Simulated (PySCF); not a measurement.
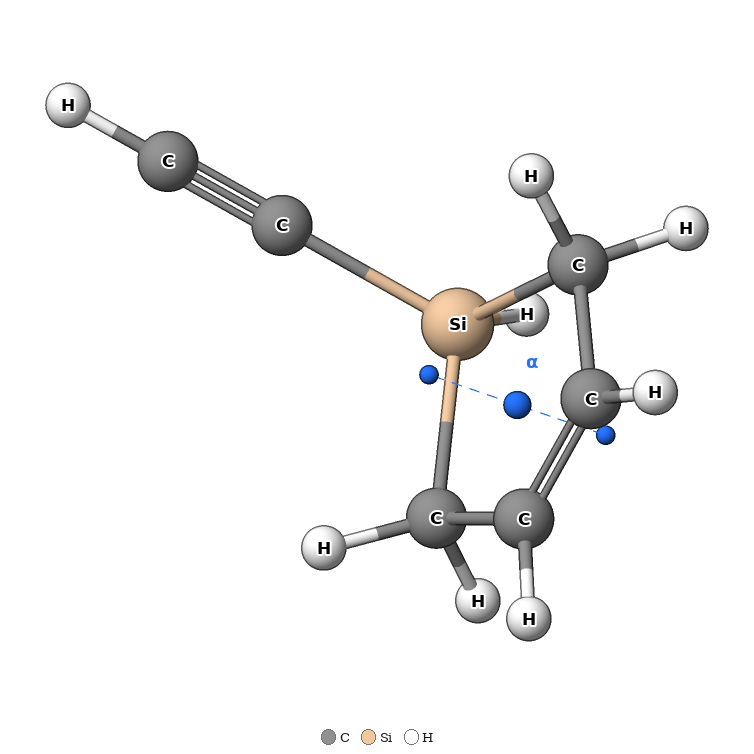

The small points mark where nucleus-independent chemical shifts (NICS) were computed: at the centre of each lettered ring and 1 Å above and below it. The geometry was computed by an optimisation with GFN2-xTB. No frequency run is at hand to confirm it as a minimum. Properties computed with GIAO PBE0/pcSseg-1 NMR shielding, non-relativistic, gas phase (PySCF 2.14.0).

Give NICS(0), NICS(1) and the out-of-plane component NICS(1)zz for each ring (means of the two sides).

```csv
ring,members,NICS(0),NICS(1),NICS(1)zz
α,C4Si,−2.1,−2.9,−2.1
```

Values in ppm.

Question: What do the values say about the ring currents?

Answer: Ring α: weak, as in a non-aromatic ring. NICS is one index among several.

The geometry is semi-empirical. Around Si such bond lengths and angles can be off by a tenth of an ångström or more and by several degrees, and values that hang on the shape move with them.

Timing: the PBE0/pcSseg-1 NMR shielding run behind this (15 atoms in its input) took 34 s on one thread of Arm Neoverse N1, with a peak memory of 0.75 GiB. The host was shared with other jobs.
